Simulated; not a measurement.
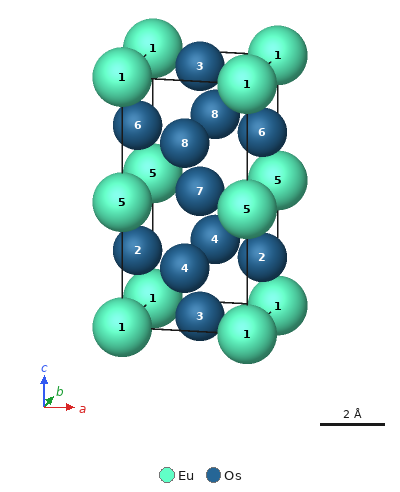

**Figure 1.** The structure as given in the input (spheres-only view of the cell of the calculation, seen slightly off an axis; atoms are numbered from 1 in the order of the input). An atom can appear more than once, as a periodic image.

# Single-point calculation of EuOs3 (part 1 of 2)

- system: EuOs3 (Pm-3m, 8 atoms in the cell)
- method: DFT PBE, scalar-relativistic, plane waves, PAW, spin-polarised

The structure was built on a prototype by a generator; it need not be a known phase. It belongs to a series of runs on one base structure; here: antiferromagnetic, doubled cell, propagation vector (0, 0, 1/2). Figures and captions count atoms from 1; the log counts them from 0 in places.

The input:
```yaml
crystal:
  lattice:
    - [4.063428207, 0.0, 0.0]
    - [0.0, 4.063428207, 0.0]
    - [0.0, 0.0, 8.126856414]
  atoms:
    - { symbol: Eu, position: [0.0, 0.0, 0.0], spin: 7.0 }
    - { symbol: Os, position: [0.0, 0.5, 0.25] }
    - { symbol: Os, position: [0.5, 0.5, 0.0] }
    - { symbol: Os, position: [0.5, 0.0, 0.25] }
    - { symbol: Eu, position: [0.0, 0.0, 0.5], spin: -7.0 }
    - { symbol: Os, position: [0.0, 0.5, 0.75] }
    - { symbol: Os, position: [0.5, 0.5, 0.5] }
    - { symbol: Os, position: [0.5, 0.0, 0.75] }
basis:
  ecutwfc: 420
  ecutrho_ratio: 4
kpoints:
  mp_grid: { grid: [8, 8, 4] }
hamiltonian:
  xc: pbe
scf:
  occupations: { method: gaussian, width: 0.05 }
output:
  forces: true
  stress: true
  eigenvalues: true
  populations: true
  write_density: true
  write_potential: true
  elf: true
  volumetric_format: npy
magnetization:
  spin_polarized: true
```

Launch command:
```bash
dft run input.yaml --threads 2 --pin off --max-ram 2662MiB --backend cpu --events-out ev --progress --plain --runs-dir out
```

Output:
```
Eu: projections on atomic orbitals take those of the free atom [Kr 4d10] 4f7 5s2 5p6 5d0 6s2, of charge +0.00 (hamiltonian.pseudopotentials.projection_atoms); the dataset's partial waves leave at most 1.0e-3 of an orbital's norm unspanned inside its sphere
Engine: dft, aarch64-unknown-linux-gnu
Pseudopotentials: kind: paw
Pseudopotential: Eu, paw, valence charge 17, recommended cutoff 420 eV (normal), Eu.paw
Pseudopotential: Os, paw, valence charge 16, recommended cutoff 420 eV (normal), Os.paw
Functional definition: PBE
  parameter kappa = 0.804
  parameter beta = 0.06672455060314922
  exchange = pbe_x(kappa = kappa, mu = beta*pi^2/3)
  correlation = pbe_c(beta = beta)
Crystal: 8 atoms, lattice volume = 134.186 Å³
Basis set: ecut = 420 eV, 2635 PW (Γ), exchange–correlation on 60×60×120 points (8 copies of the dense FFT grid, shifted against one another)
Bands: 87, of which v1, the nominal top of the filled ones, is band 65 counted from 1 (64 counted from 0)
Symmetry: 16 space group operations
Space group: P4/mmm (ITA 123), of the structure as read, at distance tolerance 5.1e-5 Å
Magnetic group: BNS 123.348 (UNI 1008), of the structure as read, at distance tolerance 5.1e-5 Å
k-points: 45 of 256
Non-local potential: Eu, projectors of the file, l = 0: 3, l = 1: 2, l = 2: 2, l = 3: 3
Non-local potential: Os, projectors of the file, l = 0: 3, l = 1: 2, l = 2: 2, l = 3: 1
PAW form: soft (Blöchl's): semilocal exchange-correlation on the pseudo side does not see the compensation charge
PAW one-centre angular grid: Eu, 590 points (default); XC on 64 Gauss nodes
PAW one-centre angular grid: Os, 590 points (default); XC on 64 Gauss nodes
Initial density: superposition of atomic densities (chi_scale 0.1, normalization cell)
Starting moments: Σ|m| = 14 μB on 2 of 8 sites
Starting magnetic order: antiferromagnet; a translation exchanges its spin sublattices: spin-degenerate at every k-point
Initial wavefunctions: pseudopotential atomic-orbital guess
Functional: x = pbe(κ = 0.804, μ = 0.2195149727645171), c = pbe(β = 0.06672455060314922)
SCF iter   1: F=—  HF=-85835.765451 eV  |F-HF|=—  |Δ(HF+E_count)|=         —  Δρ=3.49e-2 (↑3.49e-2 ↓3.49e-2)  dr2=6.68e0  dr2_m=2.25e-1  M=0.000 μB ∫|m|=13.113 μB  β_m=0.30  ethr=3.10e-3  ⟨swp⟩=4.4  Hψ=11789  notcnv=0  defer=145
Mixer restart at iter 1: flushing history
preconditioner: auto → Kerker (q_TF=auto, 2.714 Å⁻¹)  [metal: Δε(μ)=0.012 eV  Ē_g=7.857 eV  σ=0.050 eV  W_gap=0.13  n_scr=46 (ndim 8)  ℏωp=28.3 eV  f_vac=0.000  D(μ)=9.23/eV (n_scr^D=100)]
spin=Collinear: Kerker preconditioning applied to the charge; magnetization (m = ρ↑ − ρ↓) channel mixes plain (no charge-response kernel on spin).
SCF iter   2: F=—  HF=-85834.855967 eV  |F-HF|=—  |Δ(HF+E_count)|=   9.09e-1  Δρ=2.30e-2 (↑2.30e-2 ↓2.30e-2)  dr2=2.71e0  dr2_m=1.10e-1  M=0.000 μB ∫|m|=13.125 μB  β_m=0.56  ethr=3.10e-3  ⟨swp⟩=2.0  Hψ=4846  notcnv=0  defer=666
SCF iter   3: F=—  HF=-85834.370093 eV  |F-HF|=—  |Δ(HF+E_count)|=   4.86e-1  Δρ=4.75e-3 (↑4.75e-3 ↓4.75e-3)  dr2=8.40e-2  dr2_m=7.88e-3  M=0.000 μB ∫|m|=13.211 μB  β_m=0.72  ethr=2.08e-3  ⟨swp⟩=2.0  Hψ=5637  notcnv=0  defer=671
SCF iter   4: F=—  HF=-85834.375038 eV  |F-HF|=—  |Δ(HF+E_count)|=   4.94e-3  Δρ=3.04e-3 (↑3.04e-3 ↓3.04e-3)  dr2=7.61e-2  dr2_m=2.48e-3  M=0.000 μB ∫|m|=13.259 μB  β_m=0.72  ethr=6.46e-5  ⟨swp⟩=2.2  Hψ=6129  notcnv=0  defer=655
SCF iter   5: F=—  HF=-85834.370280 eV  |F-HF|=—  |Δ(HF+E_count)|=   4.76e-3  Δρ=1.03e-3 (↑1.03e-3 ↓1.03e-3)  dr2=3.96e-3  dr2_m=6.34e-4  M=0.000 μB ∫|m|=13.306 μB  β_m=0.86  ethr=5.86e-5  ⟨swp⟩=2.0  Hψ=4213  notcnv=0  defer=655
SCF iter   6: F=—  HF=-85834.371498 eV  |F-HF|=—  |Δ(HF+E_count)|=   1.22e-3  Δρ=4.22e-4 (↑4.22e-4 ↓4.22e-4)  dr2=5.79e-4  dr2_m=1.03e-4  M=0.000 μB ∫|m|=13.350 μB  β_m=0.92  ethr=3.05e-6  ⟨swp⟩=2.0  Hψ=5712  notcnv=0  defer=655
SCF iter   7: F=—  HF=-85834.371596 eV  |F-HF|=—  |Δ(HF+E_count)|=         —  Δρ=1.99e-4 (↑1.99e-4 ↓1.99e-4)  dr2=1.56e-4  dr2_m=2.94e-5  M=0.000 μB ∫|m|=13.378 μB  β_m=0.92  ethr=4.45e-7  ⟨swp⟩=2.0  Hψ=5809  notcnv=0  defer=655
Mixer restart at iter 7: flushing history
SCF iter   8: F=—  HF=-85834.371604 eV  |F-HF|=—  |Δ(HF+E_count)|=   7.69e-6  Δρ=1.89e-4 (↑1.89e-4 ↓1.89e-4)  dr2=4.61e-5  dr2_m=2.59e-5  M=0.000 μB ∫|m|=13.380 μB  β_m=0.73  ethr=1.20e-7  ⟨swp⟩=2.0  Hψ=5772  notcnv=0  defer=655
SCF iter   9: F=—  HF=-85834.371583 eV  |F-HF|=—  |Δ(HF+E_count)|=   2.03e-5  Δρ=5.88e-5 (↑5.88e-5 ↓5.88e-5)  dr2=1.02e-5  dr2_m=2.81e-6  M=0.000 μB ∫|m|=13.382 μB  β_m=0.81  ethr=3.54e-8  ⟨swp⟩=2.0  Hψ=5775  notcnv=0  defer=655
SCF iter  10: F=—  HF=-85834.373052 eV  |F-HF|=—  |Δ(HF+E_count)|=   1.47e-3  Δρ=2.00e-5 (↑2.00e-5 ↓2.00e-5)  dr2=8.49e-7  dr2_m=2.22e-7  M=0.000 μB ∫|m|=13.383 μB  β_m=0.90  ethr=7.87e-9  ⟨swp⟩=2.0  Hψ=5758  notcnv=0  defer=655
SCF iter  11: F=—  HF=-85834.373053 eV  |F-HF|=—  |Δ(HF+E_count)|=   8.97e-7  Δρ=6.60e-6 (↑6.60e-6 ↓6.60e-6)  dr2=9.08e-8  dr2_m=2.93e-8  M=0.000 μB ∫|m|=13.383 μB  β_m=0.91  ethr=6.53e-10  ⟨swp⟩=2.0  Hψ=5874  notcnv=0  defer=655
SCF iter  12: F=—  HF=-85834.373053 eV  |F-HF|=—  |Δ(HF+E_count)|=   4.56e-8  Δρ=2.02e-6 (↑2.02e-6 ↓2.02e-6)  dr2=1.04e-8  dr2_m=2.82e-9  M=0.000 μB ∫|m|=13.383 μB  β_m=0.95  ethr=6.98e-11  ⟨swp⟩=2.0  Hψ=5910  notcnv=0  defer=655
SCF iter  13: F=—  HF=-85834.373053 eV  |F-HF|=—  |Δ(HF+E_count)|=   1.06e-8  Δρ=5.99e-6 (↑5.99e-6 ↓5.99e-6)  dr2=1.25e-7  dr2_m=1.96e-8  M=0.000 μB ∫|m|=13.383 μB  β_m=0.96  ethr=8.03e-12  ⟨swp⟩=2.0  Hψ=6155  notcnv=0  defer=655
SCF iter  14: F=-85834.373053 eV  HF=-85834.373053 eV  |F-HF|=2.50e-9  |Δ(HF+E_count)|=   5.56e-9  Δρ=5.25e-7 (↑5.25e-7 ↓5.25e-7)  dr2=2.63e-9  dr2_m=5.31e-11  M=0.000 μB ∫|m|=13.384 μB  ethr=8.03e-12  ⟨swp⟩=12.9  Hψ=27038  notcnv=0
SCF 1 converged in 14 iterations: F = -85834.373053 eV  dr2 = 2.63e-9
  greatest PAW one-centre occupation: 1.000 electrons in one spin orbital (limit 2), on the Eu atom at site 4 (counted from 0), in its partial waves of l = 0
```

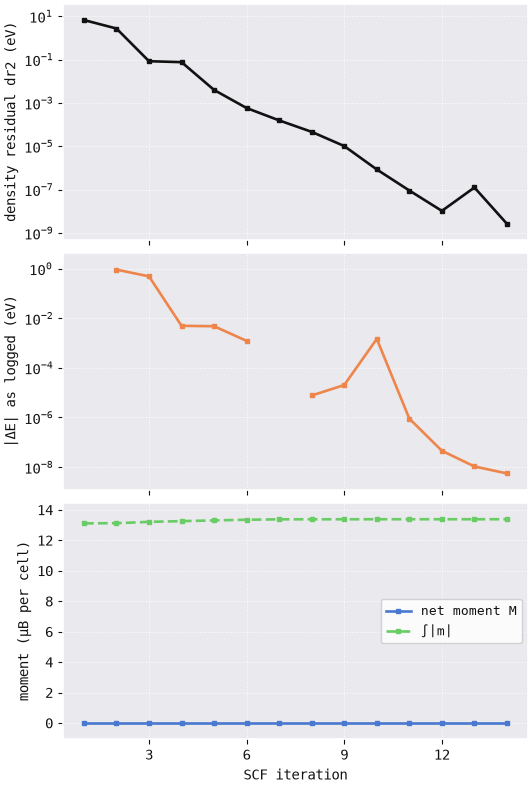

**Figure 2.** Convergence of the self-consistent field: density residual dr2, size of the energy change and magnetic moment against the SCF iteration. The residual comes down, with one marked jump up, by a factor of about 10, at step 13. The net moment stays at 0.0 μB per cell.

```
SCF converged after 14 iterations
Magnetization: 0.0000 μB (65.0000 up, 65.0000 down)
Absolute magnetization: 13.3903 μB (∫|ρ↑−ρ↓|, with the PAW one-centre terms)
Spin contamination: 6.7752 ħ² per cell (⟨S²⟩ above its minimum at these occupations)
Per-site moments (μB) at R_I (Å): [(6.142176419442015, 1.1852270265141878), (3.4285690107204584e-18, 1.1852270265141878), (-0.29804096699223437, 1.1852270265141878), (1.6498262205394982e-17, 1.1852270265141878), (-6.142176419442016, 1.1852270265141875), (-2.716901611980272e-17, 1.1852270265141875), (0.2980409669922352, 1.1852270265141875), (-4.0238709314477075e-17, 1.1852270265141875)]
Free energy (F): -85834.373053 eV
Harris-Foulkes:  -85834.373053 eV  (|F-HF|=2.50e-9)
Internal energy: -85834.359618 eV  (E = F + TS)
E sigma→0 (E₀):  -85834.366336 eV
Entropy (-TS):   -0.013435 eV (-1.679 meV/atom)
Fermi energy:    21.368084 eV
--- Per-component energies (eV) ---
  E_band       = -395.501095
  E_kinetic    = 4127.182188
  E_local      = -8142.129885  (includes V_loc(G=0)·N_el)
  E_nonlocal   = 854.800167
  E_hartree    = 3271.734024
  E_xc         = -1974.257018
  E_vxc        = -2135.048311  (∫ρ·V_xc dr)
  E_paw        = -66804.316095  (= ΣΔE_a)
  E_vpaw       = -1643.773767  (= ΣTr[D̂ρ^β])
  E_aug_tail   = -0.000349  (compensation charges beyond the density's cutoff)
  E_ewald      = -17167.372650
  E_smearing   = -0.013435  (= −TS)
  E_closure    = -0.000000  (closes the sum)
  Σ components = -85834.373053   (vs F -85834.373053, Δ=0.00e0)
--- Forces (eV/Å), atoms counted from 1 ---
  atom   1  Eu    -0.00000000     0.00000000     0.00000000
  atom   2  Os     0.00000000    -0.00000000    -0.00000000
  atom   3  Os     0.00000000    -0.00000000     0.00000000
  atom   4  Os    -0.00000000     0.00000000    -0.00000000
  atom   5  Eu    -0.00000000     0.00000000     0.00000000
  atom   6  Os     0.00000000    -0.00000000     0.00000000
  atom   7  Os     0.00000000    -0.00000000     0.00000000
  atom   8  Os     0.00000000     0.00000000     0.00000000
  max |Σ_I F_I| component: 1.14e-28 eV/Å
--- Stress (GPa, compression-positive) ---
       -0.044297       0.000000       0.000000
        0.000000      -0.044297       0.000000
        0.000000       0.000000       0.546460
  P = ⅓ Tr σ = 0.1526 GPa (1.526 kbar)
--- Band table (eV; the first three rows and the last of 90) ---
```

Cost: the PBE single point behind this (8 atoms in its input) needed 88 s of wall time on 2 threads of Arm Neoverse N1, with a peak memory of 0.95 GiB. The host was shared, and the program was a development build.
